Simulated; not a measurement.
```xyz
14
Lattice="6.4348 0.0000 0.0000 -3.2174 5.5727 0.0000 0.0000 0.0000 21.2455" Properties=species:S:1:pos:R:3 pbc="T T T"
Zr    0.0000    1.8576    6.4956
Zr   -1.6087    4.6439    6.4956
Zr    3.2174    1.8576    6.4956
Zr    1.6087    4.6439    6.4956
Zr    1.6087    0.9288    4.0001
Zr    0.0000    3.7152    4.0001
Zr    4.8261    0.9288    4.0001
Zr    3.2174    3.7152    4.0001
N     0.0000    0.0000    5.2479
N    -1.6087    2.7864    5.2479
N     3.2174    0.0000    5.2479
N     1.6087    2.7864    5.2479
O    -0.2681    2.3220   10.0954
C    -0.2681    2.3220   11.2455
```

Not relaxed (largest force 1.5 eV/Å); PAW files of the earlier set (soft_1).

Computed with DFT PBE+D3(BJ), scalar-relativistic, plane waves, PAW.

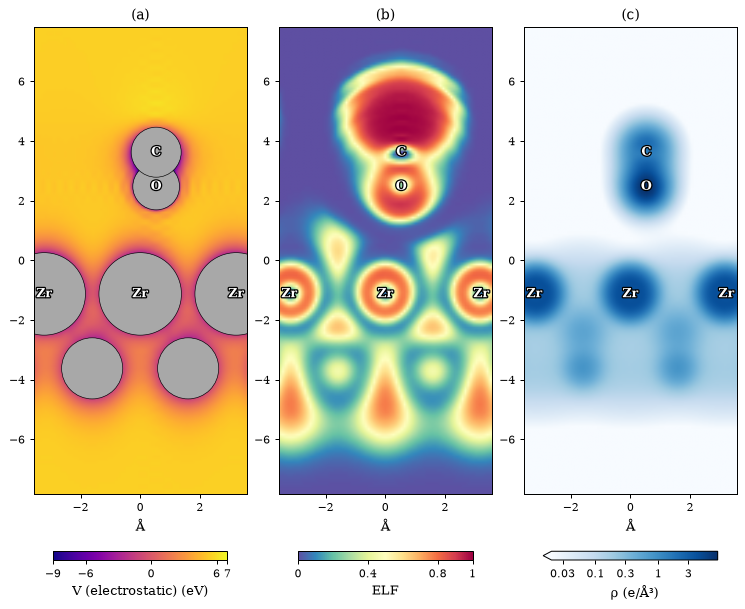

Zr8CN4O (slab). (a) electrostatic potential (local pseudopotential plus Hartree) felt by an electron; (b) electron localisation function; (c) valence charge density (pseudo) on the (100) plane of the calculation cell, a cut from vacuum to vacuum. Grey discs cover the atomic cores in the potential map.

Q: Read the bonding off the picture.

A: Atoms in the plane: Zr, O and C.
Atoms just off the plane (Zr, 0.9 Å away and N, 0.9 Å away) can leave unmarked features too.
C–O (1.15 Å): ρ at the midpoint is about 4 e/Å³; the ELF peaks at about 0.85 between the atoms.
Zr–Zr (3.22 Å): ρ is about 0.19 e/Å³ halfway; the ELF is about 0.20 at the midpoint: no localised pair shows between them.
The density dies away to nearly zero in the vacuum.
The ELF also peaks beside O, away from the bonds: lone-pair regions.
The features right at Zr lie inside the PAW spheres, where the map follows smoothed inner orbitals and isn't to be read closely.

Q: Does the calculation give a band gap?

A: It is gapless in this calculation (a metal or semimetal).

Time and hardware: the PBE+D3(BJ) single point behind this (14 atoms in its input) took 5.2 min of wall time on one thread of Arm Neoverse N1, with a peak memory of 1.3 GiB. Launch command: `dft run input.yaml --threads 1 --pin off --max-ram 3072MiB --backend cpu --events-out ev --progress --plain --runs-dir out`. The host was shared with other jobs. The program was a development build.
